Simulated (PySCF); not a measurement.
**C₈H₇O₂P: density, localisation and related maps**

```xyz
18

C    -3.0836    0.2856    1.9173
C    -2.5334    0.1651    0.8578
P    -1.7239    0.0780   -0.7255
O    -2.1839    1.0527   -1.7179
O    -2.0156   -1.4381   -1.1967
C     0.0405    0.0775   -0.3264
C     0.8730    0.9755   -0.9738
C     2.2281    0.9775   -0.6924
C     2.7403    0.0834    0.2339
C     1.9029   -0.8124    0.8818
C     0.5480   -0.8158    0.6054
H    -3.5668    0.3719    2.8476
H    -2.5469   -1.4003   -1.9942
H     0.4437    1.6606   -1.6899
H     2.8834    1.6747   -1.1931
H     3.7979    0.0821    0.4540
H     2.3099   -1.5059    1.6032
H    -0.1221   -1.5057    1.0972
```

Geometry: GFN2-xTB.

Level of theory: PBE0/pcSseg-1, SCF density, gas phase, non-relativistic (PySCF).

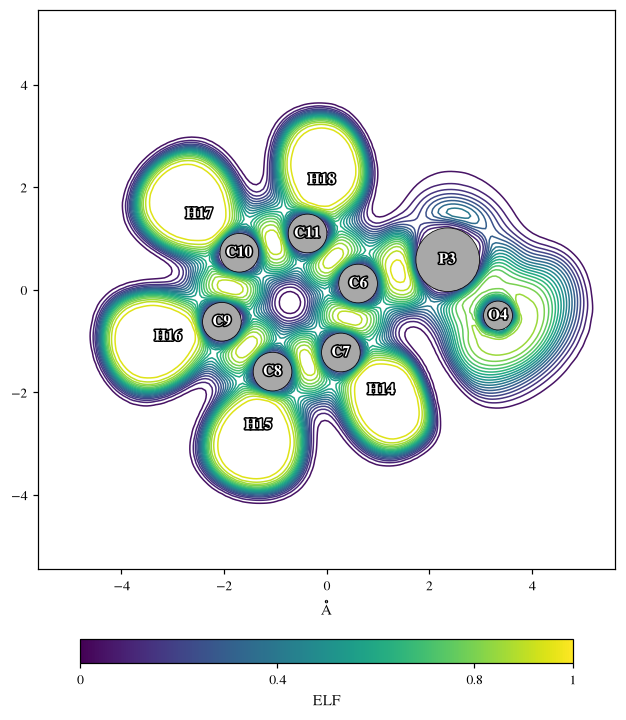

Figure 1. ELF on the plane of atoms C10, C9 and H16. Grey discs cover the atomic cores.

Q: What does the map show?

A: The plane passes through P, O, C and H nuclei. P–O (1.47 Å): the ELF peaks at about 0.80 between the atoms; a polar covalent bond. C–P (1.81 Å): the ELF peaks at about 0.95 between the atoms: a covalent bond. C–C (1.38 Å): the ELF peaks at about 0.95 between the atoms; localised, covalent bonding. C–H (1.08 Å): the ELF climbs to about 1 towards the hydrogen, as it does in any bond to H: an ordinary covalent bond to hydrogen. The ELF also peaks beside O4, away from the bonds: lone-pair regions.

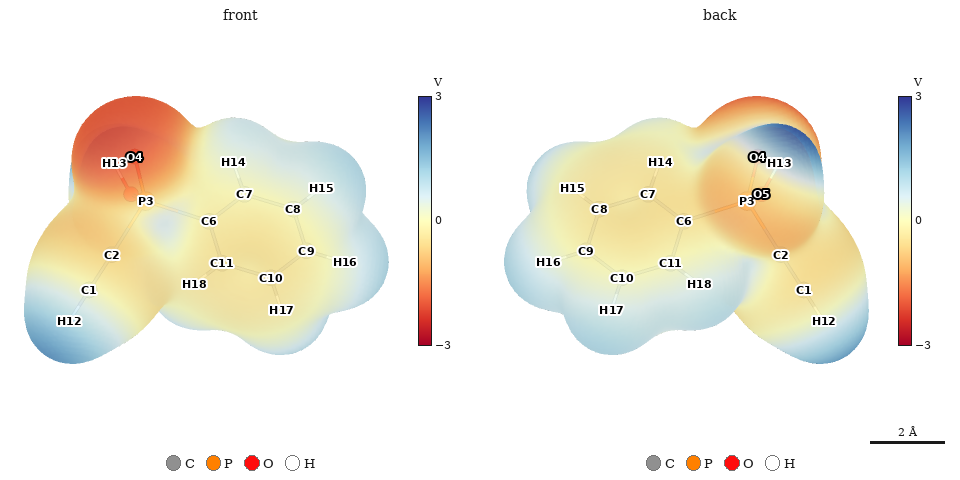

Figure 2. The molecular electrostatic potential painted on the density surface at 0.002 e/bohr³, seen from the front and from behind; the colour scale runs from red (negative) to blue (positive).

Q: Where is the surface potential most negative and most positive?

A: The most negative region (about −2.1 V) lies over O4, the most positive (about +2.5 V) over H13. O4 is a likely acceptor of a hydrogen bond.

Timing: the PBE0/pcSseg-1 NMR shielding run behind this (18 atoms in its input) needed 46 s (wall time) on one thread of Intel Xeon 6975P-C, with a peak memory of 1.1 GiB. The host was shared, so the time is rough.
